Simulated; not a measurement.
**Geometry relaxation of PtSe$_{2}$ (part 1 of 2)**

The run: geometry relaxation of PtSe$_{2}$ (slab, 6 atoms in the cell). Method and program: DFT PBE+D3(BJ), scalar-relativistic, plane waves, PAW, no spin polarisation.

The input holds or restrains some coordinates. Forces given for the steps count only the free coordinates.

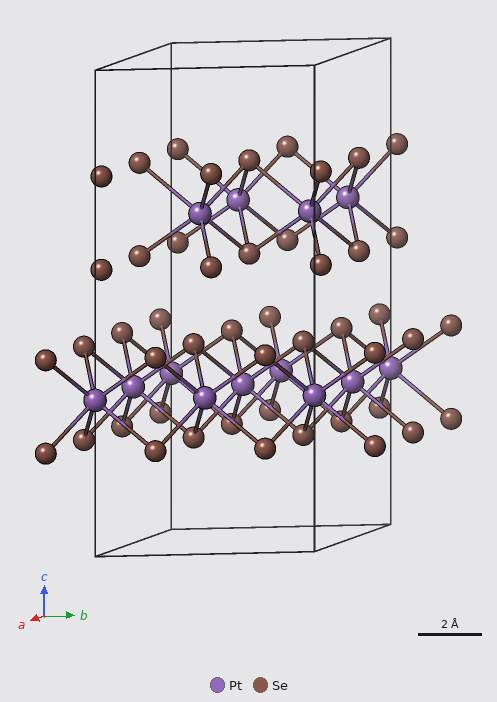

**Figure 1.** The starting structure (ball-and-stick view of the 2 × 2 repeat of the cell, with the vacuum cut short, seen slightly off an axis; bonded neighbours outside the cell are drawn too). An atom can appear more than once, as a periodic image.

## Input
```yaml
crystal:
  lattice:
    - [3.5658272198, 0.0, 0.0]
    - [-1.7829136099, 3.0880969578, 0.0]
    - [0.0, 0.0, 23.5302425938]
  atoms:
    - { symbol: Pt, position: [0.0, 0.0, 0.2569498721] }
    - { symbol: Se, position: [0.3333333333, 0.6666666667, 0.3193878727] }
    - { symbol: Se, position: [0.3333333333, 0.6666666667, 0.1912432472] }
    - { symbol: Pt, position: [1.1666666667, 1.6666666667, 0.4954535564] }
    - { symbol: Se, position: [0.8333333333, 1.0, 0.5611679187] }
    - { symbol: Se, position: [0.8333333333, 1.0, 0.4330143523] }
basis:
  ecutwfc: 420
kpoints:
  mp_grid: { grid: [9, 9, 1] }
hamiltonian:
  xc: pbe
  dispersion: d3bj
scf:
  occupations: { method: gaussian, width: 0.1 }
output:
  forces: true
  eigenvalues: true
relax:
  adjacent_minimum: "off"
  f_tol: 0.003
  max_steps: 20
  constraints: [{ site: 2 }, { sites: [0, 1, 3, 4, 5], fix: xy }]
efield:
  axis: 3
  dipole_correction: true
  ramp_width: 0.04
```

Run as:
```bash
dft run input.yaml --threads 1 --pin off --max-ram 3072MiB --backend cpu --events-out ev --progress --plain --runs-dir out
```

## The program's output
```
Engine: dft, x86_64-unknown-linux-gnu
Pseudopotentials: kind: paw
Pseudopotential: Pt, paw, valence charge 18, recommended cutoff 420 eV (normal), Pt.paw
Pseudopotential: Se, paw, valence charge 16, recommended cutoff 420 eV (normal), Se.paw
Functional definition: PBE
  parameter kappa = 0.804
  parameter beta = 0.06672455060314922
  exchange = pbe_x(kappa = kappa, mu = beta*pi^2/3)
  correlation = pbe_c(beta = beta)
Crystal: 6 atoms, lattice volume = 259.106 Å³
Basis set: ecut = 420 eV, 5017 PW (Γ), exchange–correlation on 48×48×320 points (8 copies of the dense FFT grid, shifted against one another)
Bands: 60, of which v1, the nominal top of the filled ones, is band 50 counted from 1 (49 counted from 0)
Symmetry: 1 space group operations
Space group: P1 (ITA 1), of the structure as read, at distance tolerance 6.4e-5 Å
k-points: 41 of 81 (time reversal used)
Non-local potential: Pt, projectors of the file, l = 0: 3, l = 1: 2, l = 2: 2, l = 3: 1
Non-local potential: Se, projectors of the file, l = 0: 2, l = 1: 2, l = 2: 3, l = 3: 1
PAW form: soft (Blöchl's): semilocal exchange-correlation on the pseudo side does not see the compensation charge
PAW one-centre angular grid: Pt, 590 points (default); XC on 64 Gauss nodes
PAW one-centre angular grid: Se, 590 points (default); XC on 64 Gauss nodes
Initial density: superposition of atomic densities (neutral atoms: chi_scale 0, normalization atom), corrected by the library's trained network
Initial wavefunctions: pseudopotential atomic-orbital guess
Functional: x = pbe(κ = 0.804, μ = 0.2195149727645171), c = pbe(β = 0.06672455060314922)
SCF iter   1: F=—  HF=-46924.420381 eV  |F-HF|=—  |Δ(HF+E_count)|=         —  Δρ=4.24e-3  dr2=1.23e-1  ethr=1.77e-3  p=-0.000 e·Å  D=-4.04e-5 V/Å  ΔV_dip=0.00 eV  dr2_dipole=1.11e-7  V_vac-E_F(+/−)=4.59/4.59 eV  ⟨swp⟩=7.7  Hψ=9719  notcnv=0  defer=29
efield: sawtooth ramp at fractional position 0.8562 (placed from the atoms, in the widest stretch of the axis that holds none; the zero of the levels goes with the place), width 0.0400; the density the first Hamiltonian is built on has a dipole p = -0.000 e·Å; the dipole correction subtracts the counter field D = -4.04e-5 V/Å, which shifts the + side's vacuum level by +0.00 eV against the − side's; the planar-averaged density in the ramp window peaks in size at 6.0e-5 e/Å³
preconditioner: auto → LDOS  [metal: Δε(μ)=0.022 eV  Ē_g=9.173 eV  σ=0.100 eV  W_gap=0.13  n_scr=70 (ndim 8)  ℏωp=15.3 eV  f_vac=0.506  D(μ)=3.83/eV (n_scr^D=12)  β→1.0]
SCF iter   2: F=—  HF=-46924.411034 eV  |F-HF|=—  |Δ(HF+E_count)|=   9.35e-3  Δρ=1.68e-3  dr2=1.53e-2  ethr=1.23e-4  p=0.000 e·Å  D=1.68e-6 V/Å  ΔV_dip=-0.00 eV  dr2_dipole=1.51e-6  V_vac-E_F(+/−)=4.85/4.85 eV  ⟨swp⟩=2.0  Hψ=3908  notcnv=0  defer=145
SCF iter   3: F=—  HF=-46924.409168 eV  |F-HF|=—  |Δ(HF+E_count)|=   1.87e-3  Δρ=8.06e-4  dr2=2.89e-3  ethr=1.53e-5  p=-0.000 e·Å  D=-3.04e-5 V/Å  ΔV_dip=0.00 eV  dr2_dipole=4.36e-7  V_vac-E_F(+/−)=4.80/4.80 eV  ⟨swp⟩=3.0  Hψ=5386  notcnv=0  defer=145
SCF iter   4: F=—  HF=-46924.408367 eV  |F-HF|=—  |Δ(HF+E_count)|=   8.01e-4  Δρ=1.67e-4  dr2=1.09e-4  ethr=2.89e-6  p=-0.000 e·Å  D=-1.80e-5 V/Å  ΔV_dip=0.00 eV  dr2_dipole=2.50e-8  V_vac-E_F(+/−)=4.82/4.82 eV  ⟨swp⟩=2.0  Hψ=3080  notcnv=0  defer=145
SCF iter   5: F=—  HF=-46924.408471 eV  |F-HF|=—  |Δ(HF+E_count)|=   1.04e-4  Δρ=3.84e-5  dr2=5.02e-6  ethr=1.09e-7  p=-0.000 e·Å  D=-1.05e-5 V/Å  ΔV_dip=0.00 eV  dr2_dipole=3.90e-10  V_vac-E_F(+/−)=4.83/4.83 eV  ⟨swp⟩=2.1  Hψ=3240  notcnv=0  defer=145
SCF iter   6: F=—  HF=-46924.408474 eV  |F-HF|=—  |Δ(HF+E_count)|=   2.27e-6  Δρ=9.33e-6  dr2=3.14e-7  ethr=5.02e-9  p=-0.000 e·Å  D=-1.67e-5 V/Å  ΔV_dip=0.00 eV  dr2_dipole=1.72e-9  V_vac-E_F(+/−)=4.83/4.83 eV  ⟨swp⟩=2.0  Hψ=4052  notcnv=0  defer=145
iter 7 did not close the SCF: its close was put off until two iterations running show no level that it waits for move by more than its bar (scf_convergence_deferred on its scf_iter line)
SCF iter   7: F=-46924.408474 eV  HF=-46924.408474 eV  |F-HF|=4.31e-8  |Δ(HF+E_count)|=   1.99e-7  Δρ=2.49e-6  dr2=1.98e-8  ethr=2.25e-10  p=-0.000 e·Å  D=-1.51e-5 V/Å  ΔV_dip=0.00 eV  dr2_dipole=3.05e-11  V_vac-E_F(+/−)=4.83/4.83 eV  ⟨swp⟩=14.8  Hψ=11771  notcnv=0
iter 8 did not close the SCF: its close was put off until two iterations running show no level that it waits for move by more than its bar (scf_convergence_deferred on its scf_iter line)
SCF iter   8: F=-46924.408474 eV  HF=-46924.408474 eV  |F-HF|=6.27e-9  |Δ(HF+E_count)|=   4.29e-8  Δρ=9.35e-7  dr2=3.90e-9  ethr=1.98e-11  p=-0.000 e·Å  D=-1.67e-5 V/Å  ΔV_dip=0.00 eV  dr2_dipole=5.88e-11  V_vac-E_F(+/−)=4.83/4.83 eV  ⟨swp⟩=4.3  Hψ=8458  notcnv=0
SCF iter   9: F=-46924.408474 eV  HF=-46924.408474 eV  |F-HF|=1.38e-10  |Δ(HF+E_count)|=   7.76e-9  Δρ=2.70e-7  dr2=3.82e-10  ethr=3.90e-12  p=-0.000 e·Å  D=-1.63e-5 V/Å  ΔV_dip=0.00 eV  dr2_dipole=1.55e-12  V_vac-E_F(+/−)=4.83/4.83 eV  ⟨swp⟩=4.4  Hψ=6912  notcnv=0
SCF 1 converged in 9 iterations: F = -46924.408474 eV  dr2 = 3.82e-10
  greatest PAW one-centre occupation: 1.000 electrons in one spin orbital (limit 2), on the Pt atom at site 0 (counted from 0), in its partial waves of l = 0
relax step   1: F+E_penalty+E_count = -46924.40847379 eV  Δ(F+E_penalty+E_count) = +0.000e0 eV  max|allowed force component| = 9.484e-2 eV/Å  Δτ_max = 0.0000 Å  (9 SCF iters, dr2 threshold 2.25e-7 eV, accepted)
Initial density: handed on by an earlier stage of this run
Initial wavefunctions: those handed on with the density
iter 1 solved again at ethr=1.80e-4 eV; its pass at ethr=3.10e-3 eV (dr2=1.80e-1 eV) is discarded
SCF iter   1: F=—  HF=-46924.424204 eV  |F-HF|=—  |Δ(HF+E_count)|=         —  Δρ=1.78e-2  dr2=1.78e-1  ethr=1.80e-4  p=0.000 e·Å  D=4.71e-6 V/Å  ΔV_dip=-0.00 eV  dr2_dipole=3.05e-3  V_vac-E_F(+/−)=4.86/4.86 eV  ⟨swp⟩=1.4  Hψ=9020  notcnv=0  defer=144
efield: sawtooth ramp at fractional position 0.8562 (handed on by an earlier solve), width 0.0400; the density the first Hamiltonian is built on has a dipole p = 0.000 e·Å; the dipole correction subtracts the counter field D = 4.71e-6 V/Å, which shifts the + side's vacuum level by -0.00 eV against the − side's; the planar-averaged density in the ramp window peaks in size at 7.3e-6 e/Å³
preconditioner: auto → LDOS  [metal: Δε(μ)=0.011 eV  Ē_g=9.209 eV  σ=0.100 eV  W_gap=0.06  n_scr=70 (ndim 8)  ℏωp=15.3 eV  f_vac=0.512  D(μ)=3.77/eV (n_scr^D=12)  β→1.0]
SCF iter   2: F=—  HF=-46924.405229 eV  |F-HF|=—  |Δ(HF+E_count)|=   1.90e-2  Δρ=2.81e-3  dr2=6.01e-2  ethr=1.78e-4  p=-0.001 e·Å  D=-7.18e-4 V/Å  ΔV_dip=0.02 eV  dr2_dipole=2.13e-2  V_vac-E_F(+/−)=4.88/4.86 eV  ⟨swp⟩=2.0  Hψ=4587  notcnv=0  defer=144
SCF iter   3: F=—  HF=-46924.399651 eV  |F-HF|=—  |Δ(HF+E_count)|=   5.58e-3  Δρ=8.40e-4  dr2=3.40e-3  ethr=6.01e-5  p=-0.000 e·Å  D=-1.90e-4 V/Å  ΔV_dip=0.00 eV  dr2_dipole=7.22e-4  V_vac-E_F(+/−)=4.88/4.88 eV  ⟨swp⟩=2.0  Hψ=4239  notcnv=0  defer=144
SCF iter   4: F=—  HF=-46924.399589 eV  |F-HF|=—  |Δ(HF+E_count)|=   6.22e-5  Δρ=5.64e-4  dr2=1.65e-3  ethr=3.40e-6  p=0.000 e·Å  D=3.05e-4 V/Å  ΔV_dip=-0.01 eV  dr2_dipole=1.90e-4  V_vac-E_F(+/−)=4.88/4.88 eV  ⟨swp⟩=2.7  Hψ=4478  notcnv=0  defer=144
SCF iter   5: F=—  HF=-46924.399172 eV  |F-HF|=—  |Δ(HF+E_count)|=   4.17e-4  Δρ=6.60e-5  dr2=4.70e-5  ethr=1.65e-6  p=0.000 e·Å  D=1.55e-4 V/Å  ΔV_dip=-0.00 eV  dr2_dipole=2.22e-5  V_vac-E_F(+/−)=4.88/4.89 eV  ⟨swp⟩=2.0  Hψ=4283  notcnv=0  defer=144
SCF iter   6: F=—  HF=-46924.399282 eV  |F-HF|=—  |Δ(HF+E_count)|=   1.10e-4  Δρ=2.44e-5  dr2=2.28e-6  ethr=4.70e-8  p=0.000 e·Å  D=2.31e-4 V/Å  ΔV_dip=-0.01 eV  dr2_dipole=4.13e-8  V_vac-E_F(+/−)=4.88/4.89 eV  ⟨swp⟩=2.0  Hψ=3309  notcnv=0  defer=146
iter 7 did not close the SCF: its close was put off until two iterations running show no level that it waits for move by more than its bar (scf_convergence_deferred on its scf_iter line)
SCF iter   7: F=-46924.399284 eV  HF=-46924.399284 eV  |F-HF|=2.32e-7  |Δ(HF+E_count)|=   1.61e-6  Δρ=4.83e-6  dr2=5.90e-8  ethr=5.62e-10  p=0.000 e·Å  D=2.20e-4 V/Å  ΔV_dip=-0.01 eV  dr2_dipole=5.29e-9  V_vac-E_F(+/−)=4.88/4.89 eV  ⟨swp⟩=13.7  Hψ=12106  notcnv=0
iter 8 did not close the SCF: its close was put off until two iterations running show no level that it waits for move by more than its bar (scf_convergence_deferred on its scf_iter line)
SCF iter   8: F=-46924.399284 eV  HF=-46924.399284 eV  |F-HF|=3.78e-8  |Δ(HF+E_count)|=   2.26e-7  Δρ=1.47e-6  dr2=1.16e-8  ethr=5.90e-11  p=0.000 e·Å  D=2.23e-4 V/Å  ΔV_dip=-0.01 eV  dr2_dipole=5.05e-10  V_vac-E_F(+/−)=4.88/4.89 eV  ⟨swp⟩=5.3  Hψ=8346  notcnv=0
SCF iter   9: F=-46924.399284 eV  HF=-46924.399284 eV  |F-HF|=4.61e-9  |Δ(HF+E_count)|=   4.09e-8  Δρ=4.63e-7  dr2=7.71e-10  ethr=1.16e-11  p=0.000 e·Å  D=2.23e-4 V/Å  ΔV_dip=-0.01 eV  dr2_dipole=3.95e-11  V_vac-E_F(+/−)=4.88/4.89 eV  ⟨swp⟩=4.3  Hψ=6853  notcnv=0
SCF 2 converged in 9 iterations: F = -46924.399284 eV  dr2 = 7.71e-10
  greatest PAW one-centre occupation: 1.000 electrons in one spin orbital (limit 2), on the Pt atom at site 3 (counted from 0), in its partial waves of l = 0
relax step   2: F+E_penalty+E_count = -46924.39928385 eV  Δ(F+E_penalty+E_count) = +9.190e-3 eV  max|allowed force component| = 1.657e-1 eV/Å  Δτ_max = 0.1950 Å  (9 SCF iters, dr2 threshold 5.62e-7 eV, rejected (line search))
SCF iter   1: F=—  HF=-46924.428892 eV  |F-HF|=—  |Δ(HF+E_count)|=         —  Δρ=1.18e-2  dr2=8.05e-2  ethr=7.23e-4  p=0.000 e·Å  D=2.07e-4 V/Å  ΔV_dip=-0.00 eV  dr2_dipole=9.29e-6  V_vac-E_F(+/−)=4.85/4.86 eV  ⟨swp⟩=4.5  Hψ=5600  notcnv=0  defer=142
efield: sawtooth ramp at fractional position 0.8562 (handed on by an earlier solve), width 0.0400; the density the first Hamiltonian is built on has a dipole p = 0.000 e·Å; the dipole correction subtracts the counter field D = 2.07e-4 V/Å, which shifts the + side's vacuum level by -0.00 eV against the − side's; the planar-averaged density in the ramp window peaks in size at 1.8e-5 e/Å³
preconditioner: auto → LDOS  [metal: Δε(μ)=0.037 eV  Ē_g=9.203 eV  σ=0.100 eV  W_gap=0.20  n_scr=70 (ndim 8)  ℏωp=15.3 eV  f_vac=0.506  D(μ)=3.83/eV (n_scr^D=12)  β→1.0]
SCF iter   2: F=—  HF=-46924.415281 eV  |F-HF|=—  |Δ(HF+E_count)|=   1.36e-2  Δρ=1.82e-3  dr2=1.27e-2  ethr=8.05e-5  p=-0.001 e·Å  D=-7.56e-4 V/Å  ΔV_dip=0.02 eV  dr2_dipole=1.90e-3  V_vac-E_F(+/−)=4.88/4.86 eV  ⟨swp⟩=2.0  Hψ=4939  notcnv=0  defer=146
SCF iter   3: F=—  HF=-46924.413117 eV  |F-HF|=—  |Δ(HF+E_count)|=   2.16e-3  Δρ=5.71e-4  dr2=1.18e-3  ethr=1.27e-5  p=0.000 e·Å  D=1.26e-4 V/Å  ΔV_dip=-0.00 eV  dr2_dipole=1.29e-5  V_vac-E_F(+/−)=4.85/4.86 eV  ⟨swp⟩=2.0  Hψ=4358  notcnv=0  defer=146
SCF iter   4: F=—  HF=-46924.412800 eV  |F-HF|=—  |Δ(HF+E_count)|=   3.18e-4  Δρ=1.77e-4  dr2=2.09e-4  ethr=1.18e-6  p=-0.000 e·Å  D=-1.48e-4 V/Å  ΔV_dip=0.00 eV  dr2_dipole=2.43e-5  V_vac-E_F(+/−)=4.86/4.85 eV  ⟨swp⟩=2.9  Hψ=4414  notcnv=0  defer=146
SCF iter   5: F=—  HF=-46924.412766 eV  |F-HF|=—  |Δ(HF+E_count)|=   3.41e-5  Δρ=5.26e-5  dr2=2.38e-5  ethr=2.09e-7  p=-0.000 e·Å  D=-1.76e-6 V/Å  ΔV_dip=0.00 eV  dr2_dipole=6.12e-6  V_vac-E_F(+/−)=4.85/4.85 eV  ⟨swp⟩=2.0  Hψ=3112  notcnv=0  defer=146
SCF iter   6: F=—  HF=-46924.412863 eV  |F-HF|=—  |Δ(HF+E_count)|=   9.71e-5  Δρ=1.62e-5  dr2=2.55e-6  ethr=2.38e-8  p=0.000 e·Å  D=1.73e-5 V/Å  ΔV_dip=-0.00 eV  dr2_dipole=2.76e-7  V_vac-E_F(+/−)=4.85/4.85 eV  ⟨swp⟩=2.0  Hψ=3049  notcnv=0  defer=146
iter 7 did not close the SCF: its close was put off until two iterations running show no level that it waits for move by more than its bar (scf_convergence_deferred on its scf_iter line)
SCF iter   7: F=-46924.412863 eV  HF=-46924.412863 eV  |F-HF|=7.89e-8  |Δ(HF+E_count)|=   1.10e-8  Δρ=4.31e-6  dr2=7.61e-8  ethr=1.00e-10  p=0.000 e·Å  D=3.88e-5 V/Å  ΔV_dip=-0.00 eV  dr2_dipole=1.43e-9  V_vac-E_F(+/−)=4.85/4.85 eV  ⟨swp⟩=12.9  Hψ=12852  notcnv=0
iter 8 did not close the SCF: its close was put off until two iterations running show no level that it waits for move by more than its bar (scf_convergence_deferred on its scf_iter line)
SCF iter   8: F=-46924.412863 eV  HF=-46924.412863 eV  |F-HF|=1.84e-8  |Δ(HF+E_count)|=   9.77e-8  Δρ=1.25e-6  dr2=5.56e-9  ethr=7.61e-11  p=0.000 e·Å  D=4.22e-5 V/Å  ΔV_dip=-0.00 eV  dr2_dipole=1.85e-13  V_vac-E_F(+/−)=4.85/4.85 eV  ⟨swp⟩=5.3  Hψ=9866  notcnv=0
SCF iter   9: F=-46924.412863 eV  HF=-46924.412863 eV  |F-HF|=3.42e-10  |Δ(HF+E_count)|=   1.88e-8  Δρ=3.74e-7  dr2=1.44e-9  ethr=5.56e-12  p=0.000 e·Å  D=4.35e-5 V/Å  ΔV_dip=-0.00 eV  dr2_dipole=2.16e-10  V_vac-E_F(+/−)=4.85/4.85 eV  ⟨swp⟩=4.2  Hψ=7173  notcnv=0
SCF 3 converged in 9 iterations: F = -46924.412863 eV  dr2 = 1.44e-9
relax step   3: F+E_penalty+E_count = -46924.41286271 eV  Δ(F+E_penalty+E_count) = -4.389e-3 eV  max|allowed force component| = 1.484e-2 eV/Å  Δτ_max = 0.0721 Å  (9 SCF iters, dr2 threshold 1.00e-7 eV, accepted)
```

Run time: the PBE+D3(BJ) relaxation behind this (6 atoms in its input) took 4 min of wall time on one thread of Intel Xeon Platinum 8259CL (Skylake/Cascade Lake), with a peak memory of 0.8 GiB. The host was shared, so the time is rough. The program was a development build.
